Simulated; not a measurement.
# H2Se (hydrogen selenide): B3LYP/def2-TZVPPD

What is the electronic atomisation energy of H2Se (hydrogen selenide) at B3LYP/def2-TZVPPD? 

The results are computed with an electronic-structure code.

30 further runs of the same task are left out: 2 that didn't finish, 28 set aside as unsound or not needed.

### 1 The structure to begin with

H2Se has 3 atoms, charge 0, and is taken as a singlet. As SMILES, `[SeH2]`. The coordinates come from a PBE0-D4/def2-TZVP relaxation.

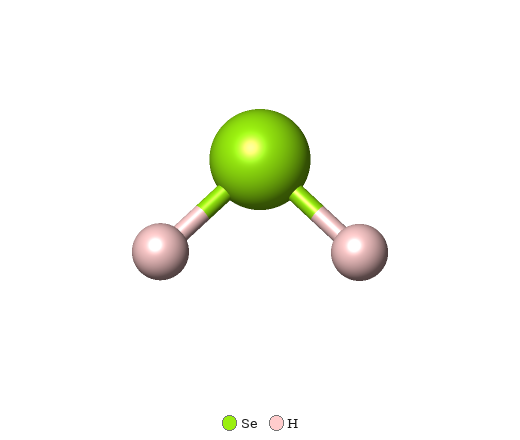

Viewed from a chosen angle; selenium green, hydrogen pink.

### 2 The energy at B3LYP/def2-TZVPPD

File input.yaml:

```yaml
crystal:
  periodic: [false, false, false]
  atoms:
    - symbol: Se
      position_ang: [0.560660, -0.274700, 0.280190]
    - symbol: H
      position_ang: [0.045430, 1.091880, 0.143880]
    - symbol: H
      position_ang: [-0.606090, -0.817190, -0.424060]
basis:
  gaussian:
    orbitals: def2-TZVPPD.json
output: {orbitals: {seedname: orbitals}}
hamiltonian:
  xc: {name: B3LYP}
accuracy: high
```

The basis set def2-TZVPPD is read from a file made from the Basis Set Exchange's data (not shown).

Run with:

```console
$ dft run input.yaml --threads 1 --pin off --max-ram 3480MiB --events-out events.jsonl --progress --plain --runs-dir runs
```

Standard output:

```text
Warning: RAYON_NUM_THREADS=1 ignored (pool sized by the plan → 1); use --threads N
Functional definition: B3LYP
  name "B3LYP"
  parameter a0 = 0.2
  parameter ax = 0.72
  parameter ac = 0.81
  exchange = (1 - a0 - ax)*slater_x + ax*b88_x + a0*exact_x
  correlation = (1 - ac)*vwn_rpa_c + ac*lyp_c
1315 factors; integrals over basis functions are off by at most 4.3e-9 eV
mean field evaluation 1: about -65382.9906 eV, gradient 1.0e1 eV
mean field evaluation 2: about -65383.1449 eV, gradient 5.7e0 eV
mean field evaluation 4: about -65383.2447 eV, gradient 1.6e-1 eV
mean field evaluation 8: about -65383.2744 eV, gradient 3.4e-2 eV
mean field evaluation 16: about -65383.2744 eV, gradient 1.2e-7 eV
mean field -65383.27444365 eV, -2402.7910174288 hartree, gradient 1.0e-8 eV, S^2 0.000000; 0 other end points of the search recorded, 0 dependent functions left out
reference -65383.27447667 eV, -2402.7910186424 hartree; 18, 18 occupied and 73, 73 virtual orbitals, 1315 factors
Total energy: -65383.27447667 eV, -2402.7910186424 hartree
```

Run time: 4.2 s. Hardware: 1 thread of Arm Neoverse V1, shared host; peak memory 0.2 GiB.

### 3 The H atom

File job.yaml:

```yaml
crystal:
  periodic: [false, false, false]
  atoms:
    - symbol: H
      position_ang: [0.000000, 0.000000, 0.000000]
basis:
  gaussian: {orbitals: def2-TZVPPD.json}
magnetization: {spin_polarized: true, initial_magnetization: 1}
accuracy: high
hamiltonian: {xc: {name: B3LYP}}
```

The basis set def2-TZVPPD is read from a file made from the Basis Set Exchange's data (not shown).

Run with:

```console
$ dft run job.yaml --threads 1 --pin off --max-ram 3480MiB --events-out events.jsonl --progress --plain --runs-dir runs
```

Standard output, shortened:

```text
Warning: RAYON_NUM_THREADS=1 ignored (pool sized by the plan → 1); use --threads N
[... 7 set-up lines as earlier in the session ...]
117 factors; integrals over basis functions are off by at most 2.6e-9 eV
mean field evaluation 1: about -13.6642 eV, gradient 1.1e-1 eV
mean field evaluation 2: about -13.6641 eV, gradient 1.1e-1 eV
mean field evaluation 4: about -13.6643 eV, gradient 4.1e-4 eV
mean field evaluation 8: about -13.6643 eV, gradient 2.3e-8 eV
mean field -13.66428989 eV, -0.5021533915 hartree, gradient 2.3e-8 eV, S^2 0.750000; 0 other end points of the search recorded, 0 dependent functions left out
reference -13.66431255 eV, -0.5021542241 hartree; 1, 0 occupied and 16, 17 virtual orbitals, 117 factors
Total energy: -13.66431255 eV, -0.5021542241 hartree
```

Run time: 0.18 s. Hardware: 1 thread of Arm Neoverse V1, shared host.

### 4 The Se atom, same level

File input.yaml:

```yaml
crystal:
  periodic: [false, false, false]
  atoms:
    - {symbol: Se, position_ang: [0.000000, 0.000000, 0.000000]}
basis:
  gaussian:
    orbitals: def2-TZVPPD.json
magnetization:
  spin_polarized: true
  initial_magnetization: 2
hamiltonian:
  xc: {name: B3LYP}
accuracy: high
```

The basis set def2-TZVPPD is read from a file made from the Basis Set Exchange's data (not shown).

Run the same way, it converges to -2401.52609 Eh (log not shown).

### 5 Summary of results

At B3LYP/def2-TZVPPD:

```
                     quantity           value
       molecule: total energy  -2402.79102 Eh
        molecule: HOMO energy        -6.91 eV
        molecule: LUMO energy        -0.48 eV
      molecule: HOMO–LUMO gap         6.44 eV
         H atom: total energy     -0.50215 Eh
                 H atom: ⟨S²⟩           0.750
        Se atom: total energy  -2401.52609 Eh
                Se atom: ⟨S²⟩           2.003
electronic atomisation energy        7.092 eV
```

In words: Taking the molecule apart into free atoms costs 7.09 eV (164 kcal/mol), before zero-point energy and without spin-orbit coupling.
